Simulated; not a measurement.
**[PH2]− (SMILES [PH2-]) at revPBE/3-21G**

Aim: the energy change on altering one bond length of [PH2]− at revPBE/3-21G, from 2 runs. 

The results are computed with an electronic-structure code.

## 1. The structure to begin with

[PH2]− has 3 atoms, charge -1, and is taken as a singlet. As SMILES, `[PH2-]`. Geometry: relaxed at GFN2-xTB.

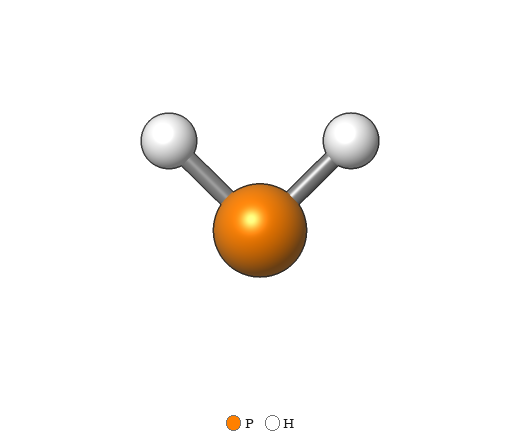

Viewed from a chosen angle; phosphorus orange, hydrogen white.

## 2. A single-point energy at revPBE/3-21G

run.yaml reads:

```yaml
crystal:
  periodic: [false, false, false]
  atoms:
    - symbol: P
      position_ang: [0.498920, -0.293580, 0.245050]
    - symbol: H
      position_ang: [0.105590, 0.990220, 0.165130]
    - symbol: H
      position_ang: [-0.604500, -0.696650, -0.410180]
basis:
  gaussian:
    orbitals: 3-21G.json
total_charge: -1
hamiltonian:
  xc: {name: revPBE}
accuracy: high
```

The basis set 3-21G is read from a file made from the Basis Set Exchange's data (not shown).

Launch:

```console
dft run run.yaml --threads 1 --pin off --max-ram 2610MiB --events-out events.jsonl --progress --plain --runs-dir runs
```

Standard output:

```text
Warning: RAYON_NUM_THREADS=1 ignored (pool sized by the plan → 1); use --threads N
Functional definition: revPBE
  name "revPBE"
  parameter kappa = 1.245
  parameter beta = 0.06672455060314922
  exchange = pbe_x(kappa = kappa, mu = beta*pi^2/3)
  correlation = pbe_c(beta = beta)
323 factors; integrals over basis functions are off by at most 2.1e-9 eV
mean field evaluation 1: about -9270.5219 eV, gradient 4.8e0 eV
mean field evaluation 2: about -9270.5663 eV, gradient 2.6e0 eV
mean field evaluation 4: about -9270.5854 eV, gradient 9.4e-2 eV
mean field evaluation 8: about -9270.5736 eV, gradient 1.0e-3 eV
mean field -9270.57362217 eV, -340.6872967943 hartree, gradient 3.6e-8 eV, S^2 0.000000; 0 other end points of the search recorded, 0 dependent functions left out
reference -9270.57362427 eV, -340.6872968714 hartree; 9, 9 occupied and 8, 8 virtual orbitals, 323 factors
Total energy: -9270.57362427 eV, -340.6872968714 hartree
```

Wall time 0.5 s (1 thread of Arm Neoverse V1, shared host).

## 3. The distorted shape at the same level

input.yaml reads:

```yaml
crystal:
  periodic: [false, false, false]
  atoms:
    - {symbol: P, position_ang: [0.597238, -0.614483, 0.265027]}
    - {symbol: H, position_ang: [0.105590, 0.990220, 0.165130]}
    - {symbol: H, position_ang: [-0.506182, -1.017553, -0.390203]}
basis:
  gaussian: {orbitals: 3-21G.json}
total_charge: -1
hamiltonian: {xc: {name: revPBE}}
accuracy: high
```

The basis set 3-21G is read from a file made from the Basis Set Exchange's data (not shown).

Launch:

```console
dft run input.yaml --threads 1 --pin off --max-ram 2610MiB --events-out events.jsonl --progress --plain --runs-dir runs
```

Standard output:

```text
Warning: RAYON_NUM_THREADS=1 ignored (pool sized by the plan → 1); use --threads N
Functional definition: revPBE
  name "revPBE"
  parameter kappa = 1.245
  parameter beta = 0.06672455060314922
  exchange = pbe_x(kappa = kappa, mu = beta*pi^2/3)
  correlation = pbe_c(beta = beta)
322 factors; integrals over basis functions are off by at most 2.2e-9 eV
mean field evaluation 1: about -9270.4554 eV, gradient 6.6e0 eV
mean field evaluation 2: about -9270.4541 eV, gradient 6.0e0 eV
mean field evaluation 4: about -9270.5793 eV, gradient 1.2e-1 eV
mean field evaluation 8: about -9270.5702 eV, gradient 3.8e-4 eV
mean field evaluation 16: about -9270.5702 eV, gradient 2.2e-8 eV
mean field -9270.57015385 eV, -340.6871693357 hartree, gradient 2.2e-8 eV, S^2 0.000000; 0 other end points of the search recorded, 0 dependent functions left out
reference -9270.57015597 eV, -340.6871694139 hartree; 9, 9 occupied and 8, 8 virtual orbitals, 322 factors
Total energy: -9270.57015597 eV, -340.6871694139 hartree
```

Run time: 0.5 s. Hardware: 1 thread of Arm Neoverse V1, shared host.

## 4. Results

Level: revPBE/3-21G.

| quantity | value |
| --- | --- |
| first shape: total energy | -340.68730 Eh |
| distorted shape: total energy | -340.68717 Eh |
| energy change with the P1–H2 bond stretched from 1.345 to 1.681 Å | 0.003 eV |

**Reading.** With the P1–H2 bond stretched from 1.345 to 1.681 Å the energy rises by 0.00 eV (0.1 kcal/mol). The first shape isn't relaxed at this level, so the change isn't measured from a minimum.
